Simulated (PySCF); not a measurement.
# H5Si: levels of theory

Aim: for H5Si, compare levels of theory; the runs are relaxation and vibrations and intensities.

Program: PySCF 2.14.0. Level of theory: relaxation, HF, aug-cc-pvtz, and further levels as typed in the inputs. These are calculated values, not measurements.

### 1 The system as given

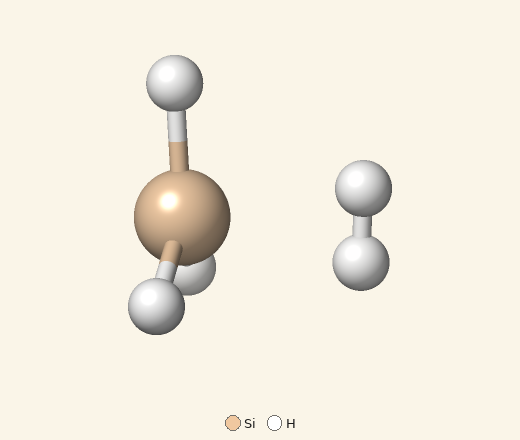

The starting structure, seen from a chosen angle (silicon light orange, hydrogen white).

Coordinates:

```xyz
6

Si    0.0179    0.0044    0.0010
H     1.4414   -0.0028   -0.1035
H    -0.7308    1.2581   -0.1004
H    -0.7348   -1.2775   -0.0912
H     0.3988    0.0171    1.9205
H    -0.3940   -0.0055    1.9045
```

### 2 Relaxation: H5Si, charge +1

run.py reads:

```python
from pyscf import gto, scf
from pyscf.geomopt.geometric_solver import optimize
mol = gto.M(atom="mol.xyz", basis="aug-cc-pvtz", charge=1, verbose=4)
mf = scf.RHF(mol).run(conv_tol=1e-9)
m = optimize(mf, maxsteps=60)
print("optimised structure (A):")
for k in range(m.natm): print(m.atom_symbol(k), *(f"{x:.8f}" for x in m.atom_coords(unit="A")[k]))
```

Run with:

```bash
$ python run.py
```

The log of the run:

```text
[INPUT] num. atoms = 6
[INPUT] num. electrons = 18
[INPUT] charge = 1
[INPUT] spin (= nelec alpha-beta = 2S) = 0
[INPUT] symmetry False subgroup None
[INPUT] Mole.unit = angstrom
[INPUT] Symbol           X                Y                Z      unit          X                Y                Z       unit  Magmom
[INPUT]  1 Si     0.017886000000   0.004365000000   0.000965000000 AA    0.033799641464   0.008248654534   0.001823585710 Bohr   0.0
[INPUT]  2 H      1.441365000000  -0.002774000000  -0.103548000000 AA    2.723785095534  -0.005242100270  -0.195677360746 Bohr   0.0
[INPUT]  3 H     -0.730827000000   1.258090000000  -0.100438000000 AA   -1.381062874438   2.377445540054  -0.189800312499 Bohr   0.0
[INPUT]  4 H     -0.734772000000  -1.277499000000  -0.091154000000 AA   -1.388517843999  -2.414123234406  -0.172256095159 Bohr   0.0
[INPUT]  5 H      0.398813000000   0.017096000000   1.920500000000 AA    0.753647344916   0.032306757826   3.629219022227 Bohr   0.0
[INPUT]  6 H     -0.394047000000  -0.005454000000   1.904535000000 AA   -0.744640910206  -0.010306566283   3.599049544649 Bohr   0.0

nuclear repulsion = 25.3822430165507
number of shells = 58
number of NR pGTOs = 200
number of NR cGTOs = 165
basis = aug-cc-pvtz
ecp = {}

******** <class 'pyscf.scf.hf.RHF'> ********
method = RHF
initial guess = minao
damping factor = 0
level_shift factor = 0
DIIS = <class 'pyscf.scf.diis.CDIIS'>
diis_start_cycle = 1
diis_space = 8
diis_damp = 0
SCF conv_tol = 1e-09
SCF conv_tol_grad = None
SCF max_cycles = 50
direct_scf = True
direct_scf_tol = 1e-13
Set gradient conv threshold to 3.16228e-05
Initial guess from minao.
init E= -291.312341965012
  HOMO = -0.416012348168508  LUMO = -0.00497870124430655  gap/eV = 11.18480
cycle= 1 E= -291.458805740462  delta_E= -0.146  |g|= 0.319  |ddm|= 1.59
  HOMO = -0.783565030927377  LUMO = -0.213976257477758  gap/eV = 15.49930
cycle= 2 E= -291.508494234169  delta_E= -0.0497  |g|= 0.073  |ddm|= 0.628
  HOMO = -0.74971956964835  LUMO = -0.168967062964521  gap/eV = 15.80308
cycle= 3 E= -291.510807170678  delta_E= -0.00231  |g|= 0.02  |ddm|= 0.249
  HOMO = -0.749772007160915  LUMO = -0.166826658471281  gap/eV = 15.86275
cycle= 4 E= -291.511002888396  delta_E= -0.000196  |g|= 0.00335  |ddm|= 0.0944
  HOMO = -0.75057894700199  LUMO = -0.167399841318161  gap/eV = 15.86911
cycle= 5 E= -291.511010463517  delta_E= -7.58e-06  |g|= 0.000531  |ddm|= 0.0199
  HOMO = -0.750638978047168  LUMO = -0.16746305628478  gap/eV = 15.86903
cycle= 6 E= -291.511010690382  delta_E= -2.27e-07  |g|= 0.0001  |ddm|= 0.00301
  HOMO = -0.750649901219552  LUMO = -0.16746752906194  gap/eV = 15.86920
cycle= 7 E= -291.511010699179  delta_E= -8.8e-09  |g|= 1.01e-05  |ddm|= 0.000339
  HOMO = -0.750649231830676  LUMO = -0.16746859778972  gap/eV = 15.86915
cycle= 8 E= -291.511010699252  delta_E= -7.38e-11  |g|= 9.82e-07  |ddm|= 4.78e-05
  HOMO = -0.750648981395648  LUMO = -0.167468291674499  gap/eV = 15.86915
Extra cycle  E= -291.511010699252  delta_E=    0  |g|= 2.87e-07  |ddm|= 4.16e-06
converged SCF energy = -291.511010699252
Create scanner for <class 'pyscf.grad.rhf.Gradients'>
Create scanner for <class 'pyscf.scf.hf.RHF'>

Geometry optimization cycle 1
Cartesian coordinates (Angstrom)
 Atom        New coordinates             dX        dY        dZ
  Si   0.017886   0.004365   0.000965    0.000000  0.000000  0.000000
   H   1.441365  -0.002774  -0.103548    0.000000  0.000000  0.000000
   H  -0.730827   1.258090  -0.100438    0.000000  0.000000  0.000000
   H  -0.734772  -1.277499  -0.091154    0.000000  0.000000  0.000000
   H   0.398813   0.017096   1.920500   -0.000000  0.000000  0.000000
   H  -0.394047  -0.005454   1.904535    0.000000  0.000000  0.000000

WARN: Mole.unit (angstrom) is changed to Bohr

New geometry
   1 Si     0.017886000000   0.004365000000   0.000965000000 AA    0.033799641464   0.008248654534   0.001823585710 Bohr
   2 H      1.441365000000  -0.002774000000  -0.103548000000 AA    2.723785095534  -0.005242100270  -0.195677360746 Bohr
   3 H     -0.730827000000   1.258090000000  -0.100438000000 AA   -1.381062874438   2.377445540054  -0.189800312499 Bohr
   4 H     -0.734772000000  -1.277499000000  -0.091154000000 AA   -1.388517843999  -2.414123234406  -0.172256095159 Bohr
   5 H      0.398813000000   0.017096000000   1.920500000000 AA    0.753647344916   0.032306757826   3.629219022227 Bohr
   6 H     -0.394047000000  -0.005454000000   1.904535000000 AA   -0.744640910206  -0.010306566283   3.599049544649 Bohr

******** <class 'pyscf.scf.hf.RHF_Scanner'> ********
method = RHF_Scanner
initial guess = minao
damping factor = 0
level_shift factor = 0
DIIS = <class 'pyscf.scf.diis.CDIIS'>
diis_start_cycle = 1
diis_space = 8
diis_damp = 0
SCF conv_tol = 1e-09
SCF conv_tol_grad = None
SCF max_cycles = 50
direct_scf = True
direct_scf_tol = 1e-13
Set gradient conv threshold to 3.16228e-05
init E= -291.511010699252
  HOMO = -0.750648976114232  LUMO = -0.167468297554472  gap/eV = 15.86915
cycle= 1 E= -291.511010699255  delta_E= -2.05e-12  |g|= 1.03e-07  |ddm|= 9.93e-07
  HOMO = -0.750648969689718  LUMO = -0.167468293339777  gap/eV = 15.86915
Extra cycle  E= -291.511010699252  delta_E= 2.96e-12  |g|= 4.05e-08  |ddm|= 2.83e-07
converged SCF energy = -291.511010699252

******** <class 'pyscf.grad.rhf.Gradients_Scanner'> for <class 'pyscf.scf.hf.RHF_Scanner'> ********
unit = Eh/Bohr
--------------- RHF_Scanner gradients ---------------
         x                y                z
0 Si     0.0241233383     0.0090410542    -0.0040632247
1 H    -0.0135842931    -0.0003704719     0.0017984244
2 H    -0.0025299523     0.0017802632     0.0019541998
3 H    -0.0070057816    -0.0103622158     0.0014064742
4 H     0.0187676345     0.0004580719     0.0002795784
5 H    -0.0197709458    -0.0005467015    -0.0013754522
----------------------------------------------
cycle 1: E = -291.511010699  dE = -291.511  norm(grad) = 0.0422553

Geometry optimization cycle 2
Cartesian coordinates (Angstrom)
 Atom        New coordinates             dX        dY        dZ
  Si  -0.030757  -0.032933   0.087402   -0.048643 -0.037298  0.086437
   H   1.414868   0.040475  -0.128531   -0.026497  0.043249 -0.024983
   H  -0.686619   1.244140  -0.154365    0.044208 -0.013950 -0.053927
   H  -0.746314  -1.273252  -0.145074   -0.011542  0.004247 -0.053920
   H   0.358463   0.017519   1.922073   -0.040350  0.000423  0.001573
   H  -0.332460  -0.004001   1.926158    0.061587  0.001453  0.021623
New geometry
   1 Si    -0.030757274278  -0.032932875903   0.087402048541 AA   -0.058122824723  -0.062234115951   0.165165934468 Bohr
   2 H      1.414867770311   0.040474712666  -0.128530516261 AA    2.673712588362   0.076486121909  -0.242887474382 Bohr
   3 H     -0.686618699847   1.244140432871  -0.154365142726 AA   -1.297521294716   2.351084678624  -0.291707842931 Bohr
   4 H     -0.746314154840  -1.273252330195  -0.145074302289 AA   -1.410329355535  -2.406098191533  -0.274150699038 Bohr
   5 H      0.358463389192   0.017519242407   1.922073081413 AA    0.677397631257   0.033106570059   3.632191715269 Bohr
   6 H     -0.332460209865  -0.004001212126   1.926158374954 AA   -0.628258743960  -0.007561195085   3.639911801200 Bohr

******** <class 'pyscf.scf.hf.RHF_Scanner'> ********
method = RHF_Scanner
initial guess = minao
damping factor = 0
level_shift factor = 0
DIIS = <class 'pyscf.scf.diis.CDIIS'>
diis_start_cycle = 1
diis_space = 8
diis_damp = 0
SCF conv_tol = 1e-09
SCF conv_tol_grad = None
SCF max_cycles = 50
direct_scf = True
direct_scf_tol = 1e-13
Set gradient conv threshold to 3.16228e-05
init E= -291.489527060486
  HOMO = -0.75797201610188  LUMO = -0.170379270890911  gap/eV = 15.98921
cycle= 1 E= -291.506019292989  delta_E= -0.0165  |g|= 0.0272  |ddm|= 0.599
  HOMO = -0.747275141252023  LUMO = -0.15903074735841  gap/eV = 16.00695
cycle= 2 E= -291.506307196803  delta_E= -0.000288  |g|= 0.00516  |ddm|= 0.103
  HOMO = -0.74925659812953  LUMO = -0.159609874147365  gap/eV = 16.04510
cycle= 3 E= -291.50632409981  delta_E= -1.69e-05  |g|= 0.00138  |ddm|= 0.0225
[... 327 lines left out ...]
3 H     0.0000611298     0.0001774893    -0.0000175592
4 H    -0.0001853382     0.0000178141     0.0002126089
5 H     0.0003112785     0.0000196407    -0.0002320713
----------------------------------------------
cycle 7: E = -291.512659094  dE = -1.65479e-05  norm(grad) = 0.000758671

Geometry optimization cycle 8
Cartesian coordinates (Angstrom)
 Atom        New coordinates             dX        dY        dZ
  Si  -0.010188  -0.002906   0.006261    0.001430  0.001057 -0.000302
   H   1.443749  -0.002626  -0.106845    0.000975 -0.000589 -0.000317
   H  -0.734495   1.254194  -0.129699    0.000058  0.000507 -0.000087
   H  -0.732376  -1.262720  -0.116723    0.001340  0.000341  0.000847
   H   0.389180   0.015875   1.918320   -0.000964 -0.000436 -0.003754
   H  -0.370933  -0.006113   1.933131   -0.000938 -0.000222  0.003683
New geometry
   1 Si    -0.010188315834  -0.002905606732   0.006261486889 AA   -0.019253126596  -0.005490800950   0.011832495353 Bohr
   2 H      1.443749203299  -0.002625963017  -0.106845443553 AA    2.728290586795  -0.004962350915  -0.201908625973 Bohr
   3 H     -0.734494727981   1.254194034878  -0.129699238559 AA   -1.387993875821   2.370083232983  -0.245096039441 Bohr
   4 H     -0.732376454459  -1.262720334822  -0.116723084487 AA   -1.383990919007  -2.386195604732  -0.220574662095 Bohr
   5 H      0.389179986450   0.015874777919   1.918319942539 AA    0.735443587552   0.029998982556   3.625099310691 Bohr
   6 H     -0.370932838961  -0.006112843072   1.933130697314 AA   -0.700961476243  -0.011551599249   3.653087580914 Bohr

******** <class 'pyscf.scf.hf.RHF_Scanner'> ********
method = RHF_Scanner
initial guess = minao
damping factor = 0
level_shift factor = 0
DIIS = <class 'pyscf.scf.diis.CDIIS'>
diis_start_cycle = 1
diis_space = 8
diis_damp = 0
SCF conv_tol = 1e-09
SCF conv_tol_grad = None
SCF max_cycles = 50
direct_scf = True
direct_scf_tol = 1e-13
Set gradient conv threshold to 3.16228e-05
init E= -291.512261743031
  HOMO = -0.757742454998396  LUMO = -0.168005057725177  gap/eV = 16.04757
cycle= 1 E= -291.512659969043  delta_E= -0.000398  |g|= 0.000742  |ddm|= 0.00955
  HOMO = -0.75749542213617  LUMO = -0.167905556220181  gap/eV = 16.04356
cycle= 2 E= -291.51266027206  delta_E= -3.03e-07  |g|= 0.000151  |ddm|= 0.00213
  HOMO = -0.757566294206371  LUMO = -0.167922762968802  gap/eV = 16.04502
cycle= 3 E= -291.512660289908  delta_E= -1.78e-08  |g|= 4.93e-05  |ddm|= 0.000613
  HOMO = -0.757565751528877  LUMO = -0.167922351145546  gap/eV = 16.04501
cycle= 4 E= -291.51266029259  delta_E= -2.68e-09  |g|= 1.34e-05  |ddm|= 0.000252
  HOMO = -0.757565177942947  LUMO = -0.167922609667147  gap/eV = 16.04499
cycle= 5 E= -291.5126602928  delta_E= -2.09e-10  |g|= 2.74e-06  |ddm|= 5.7e-05
  HOMO = -0.757565030868112  LUMO = -0.167922439544001  gap/eV = 16.04499
Extra cycle  E= -291.512660292806  delta_E= -6.42e-12  |g|= 1.15e-06  |ddm|= 5.47e-06
converged SCF energy = -291.512660292806

******** <class 'pyscf.grad.rhf.Gradients_Scanner'> for <class 'pyscf.scf.hf.RHF_Scanner'> ********
unit = Eh/Bohr
--------------- RHF_Scanner gradients ---------------
         x                y                z
0 Si     0.0001950473     0.0000428285    -0.0000588805
1 H    -0.0000444726    -0.0000092203     0.0000124942
2 H    -0.0000363866     0.0000098771     0.0000313728
3 H    -0.0000424446    -0.0000382627     0.0000336030
4 H    -0.0002263445    -0.0000078842    -0.0001290883
5 H     0.0001546011     0.0000026616     0.0001104988
----------------------------------------------
cycle 8: E = -291.512660293  dE = -1.19911e-06  norm(grad) = 0.000395526

Geometry optimization cycle 9
Cartesian coordinates (Angstrom)
 Atom        New coordinates             dX        dY        dZ
  Si  -0.010728  -0.002919   0.006457   -0.000540 -0.000014  0.000195
   H   1.443263  -0.002588  -0.106952   -0.000487  0.000038 -0.000107
   H  -0.734775   1.254203  -0.130204   -0.000280  0.000009 -0.000505
   H  -0.732674  -1.262732  -0.117180   -0.000298 -0.000012 -0.000457
   H   0.389802   0.015858   1.919925    0.000622 -0.000017  0.001605
   H  -0.370753  -0.006107   1.931962    0.000180  0.000006 -0.001168
New geometry
   1 Si    -0.010728127304  -0.002919199994   0.006456554314 AA   -0.020273222433  -0.005516488492   0.012201119361 Bohr
   2 H      1.443262640041  -0.002587540559  -0.106952041566 AA    2.727371115494  -0.004889742992  -0.202110067023 Bohr
   3 H     -0.734774977841   1.254203088650  -0.130204380064 AA   -1.388523471302   2.370100342132  -0.246050618539 Bohr
   4 H     -0.732673971366  -1.262732119989  -0.117179756479 AA   -1.384553144479  -2.386217875470  -0.221437647089 Bohr
   5 H      0.389802478808   0.015857649573   1.919924922559 AA    0.736619927625   0.029966614673   3.628132283363 Bohr
   6 H     -0.370753260572  -0.006106763626   1.931962389338 AA   -0.700622122270  -0.011540110761   3.650879798809 Bohr

******** <class 'pyscf.scf.hf.RHF_Scanner'> ********
method = RHF_Scanner
initial guess = minao
damping factor = 0
level_shift factor = 0
DIIS = <class 'pyscf.scf.diis.CDIIS'>
diis_start_cycle = 1
diis_space = 8
diis_damp = 0
SCF conv_tol = 1e-09
SCF conv_tol_grad = None
SCF max_cycles = 50
direct_scf = True
direct_scf_tol = 1e-13
Set gradient conv threshold to 3.16228e-05
init E= -291.512402116881
  HOMO = -0.757617018135909  LUMO = -0.167963323350123  gap/eV = 16.04529
cycle= 1 E= -291.512660728031  delta_E= -0.000259  |g|= 0.000295  |ddm|= 0.00413
  HOMO = -0.757600143365385  LUMO = -0.167892354969898  gap/eV = 16.04677
cycle= 2 E= -291.512660778067  delta_E= -5e-08  |g|= 6.31e-05  |ddm|= 0.00107
  HOMO = -0.757576775347627  LUMO = -0.167889715454127  gap/eV = 16.04620
cycle= 3 E= -291.512660781062  delta_E= -2.99e-09  |g|= 1.93e-05  |ddm|= 0.000331
  HOMO = -0.757576487621021  LUMO = -0.16788994126994  gap/eV = 16.04619
cycle= 4 E= -291.512660781471  delta_E= -4.09e-10  |g|= 5.35e-06  |ddm|= 0.000115
  HOMO = -0.757576747148449  LUMO = -0.167889936621125  gap/eV = 16.04620
Extra cycle  E= -291.512660781498  delta_E= -2.65e-11  |g|= 2.5e-06  |ddm|= 1.43e-05
converged SCF energy = -291.512660781498

******** <class 'pyscf.grad.rhf.Gradients_Scanner'> for <class 'pyscf.scf.hf.RHF_Scanner'> ********
unit = Eh/Bohr
--------------- RHF_Scanner gradients ---------------
         x                y                z
0 Si     0.0000333542     0.0000296403     0.0000028899
1 H    -0.0000122756    -0.0000060805     0.0000019172
2 H    -0.0000105054    -0.0000035681    -0.0000070304
3 H    -0.0000149209    -0.0000158797    -0.0000031037
4 H     0.0000540240     0.0000001354     0.0000072410
5 H    -0.0000496761    -0.0000042474    -0.0000019139
----------------------------------------------
cycle 9: E = -291.512660781  dE = -4.88692e-07  norm(grad) = 9.11491e-05

Geometry optimization cycle 10
Cartesian coordinates (Angstrom)
 Atom        New coordinates             dX        dY        dZ
  Si  -0.010754  -0.003043   0.006452   -0.000026 -0.000123 -0.000005
   H   1.443283  -0.002543  -0.106964    0.000020  0.000044 -0.000012
   H  -0.734652   1.254171  -0.130060    0.000123 -0.000032  0.000145
   H  -0.732643  -1.262793  -0.117169    0.000031 -0.000061  0.000011
   H   0.389721   0.015885   1.919824   -0.000082  0.000028 -0.000101
   H  -0.370746  -0.006048   1.931994    0.000008  0.000058  0.000031
New geometry
   1 Si    -0.010753630251  -0.003042581805   0.006451613147 AA   -0.020321416020  -0.005749646322   0.012191781909 Bohr
   2 H      1.443282815252  -0.002543461244  -0.106963658281 AA    2.727409241118  -0.004806445160  -0.202132019432 Bohr
   3 H     -0.734652352161   1.254171280985  -0.130059772967 AA   -1.388291742353   2.370040234356  -0.245777350731 Bohr
   4 H     -0.732642734891  -1.262793098267  -0.117168997952 AA   -1.384494116097  -2.386333107716  -0.221417316418 Bohr
   5 H      0.389720683224   0.015885288754   1.919824109362 AA    0.736465356371   0.030018845155   3.627941774031 Bohr
   6 H     -0.370745732196  -0.006048358587   1.931993798664 AA   -0.700607895702  -0.011429741232   3.650939153832 Bohr

******** <class 'pyscf.scf.hf.RHF_Scanner'> ********
method = RHF_Scanner
initial guess = minao
damping factor = 0
level_shift factor = 0
DIIS = <class 'pyscf.scf.diis.CDIIS'>
diis_start_cycle = 1
diis_space = 8
diis_damp = 0
SCF conv_tol = 1e-09
SCF conv_tol_grad = None
SCF max_cycles = 50
direct_scf = True
direct_scf_tol = 1e-13
Set gradient conv threshold to 3.16228e-05
init E= -291.512739826898
  HOMO = -0.757581473026153  LUMO = -0.167873196963096  gap/eV = 16.04678
cycle= 1 E= -291.512660790086  delta_E= 7.9e-05  |g|= 4.1e-05  |ddm|= 0.000706
  HOMO = -0.757598855823757  LUMO = -0.167893027398669  gap/eV = 16.04671
cycle= 2 E= -291.512660790986  delta_E= -9e-10  |g|= 9.34e-06  |ddm|= 0.000135
  HOMO = -0.757598223671056  LUMO = -0.16789234338521  gap/eV = 16.04671
Extra cycle  E= -291.512660791043  delta_E= -5.71e-11  |g|= 3.18e-06  |ddm|= 3.3e-05
converged SCF energy = -291.512660791043

******** <class 'pyscf.grad.rhf.Gradients_Scanner'> for <class 'pyscf.scf.hf.RHF_Scanner'> ********
unit = Eh/Bohr
--------------- RHF_Scanner gradients ---------------
         x                y                z
0 Si    -0.0000108626    -0.0000173164    -0.0000030377
1 H     0.0000061306     0.0000042770     0.0000003944
2 H     0.0000012390    -0.0000003092     0.0000007644
3 H     0.0000027533     0.0000126561     0.0000006704
4 H    -0.0000039591     0.0000015045     0.0000004305
5 H     0.0000046987    -0.0000008119     0.0000007779
----------------------------------------------
cycle 10: E = -291.512660791  dE = -9.5452e-09  norm(grad) = 2.63629e-05
optimised structure (A):
Si -0.01075363 -0.00304258 0.00645161
H 1.44328282 -0.00254346 -0.10696366
H -0.73465235 1.25417128 -0.13005977
H -0.73264273 -1.26279310 -0.11716900
H 0.38972068 0.01588529 1.91982411
H -0.37074573 -0.00604836 1.93199380
```

Wall time 3.3 min (1 thread of Intel Xeon at 2.30GHz, shared host).

(Part 1 of 4 ends here.)
